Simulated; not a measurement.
# Structure: IrCl₃ monolayer

IrCl₃ monolayer; a = 6.065 Å in the plane. Cell and atoms were relaxed with PBE with D3(BJ) dispersion.

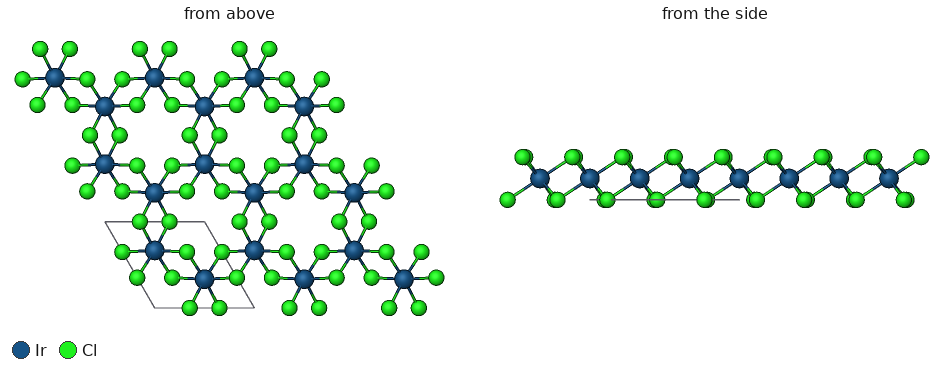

From bottom to top the planes hold Cl, Ir, Cl, and the layer measures 2.60 Å from the lowest to the highest nuclei. Each Ir has six Cl neighbours, 2.36 Å away, at the corners of an octahedron. Seen from above, the upper and lower neighbours of Ir show at different places, turned by about 60°, which tells the octahedron from a prism.

The run (cell relaxation, PBE-D3(BJ), IrCl3, 8 atoms, k-mesh 6×6×1, cutoff 420 eV) took 44 s on 2 threads of Intel Xeon Platinum 8559C (Emerald Rapids), shared host.
